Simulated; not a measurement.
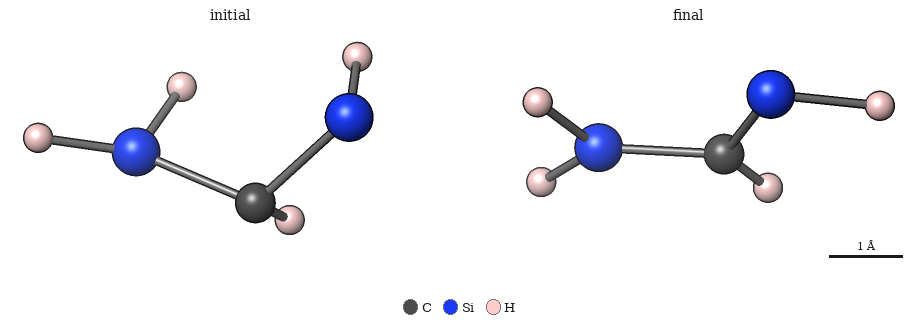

The structure of CH4Si2 before (left) and after (right) a relaxation, at one scale.

The picture is a ball-and-stick view, seen at a tilt.

All numbers below come from an electronic-structure code, RKS PBE-D4/def2-SVP. Settings: force threshold 0.03 eV/Å; at most 250 steps.

What changed between the two?

Answer. The largest move after the best rigid fit is that of an H atom, 1.93 Å. Largest moves by element: H 1.93 Å, C 0.95 Å, Si 0.63 Å. Some distances before and after: C–Si 1.888 → 1.741 Å, H–Si 1.420 → 1.496 Å, H–Si 1.529 → 1.554 Å, H–Si 1.529 → 1.505 Å. Among the angles between lasting bonds that change: C–Si–H 94.6° → 126.0°, Si–C–H 99.6° → 126.4°, C–Si–H 142.6° → 120.5°. Over 20 geometry steps the energy falls by 2.615 eV. The largest force component goes from 3.8 to 0.024 eV/Å. Cost: 16 s on 2 threads of Arm Neoverse V2, on a shared host.
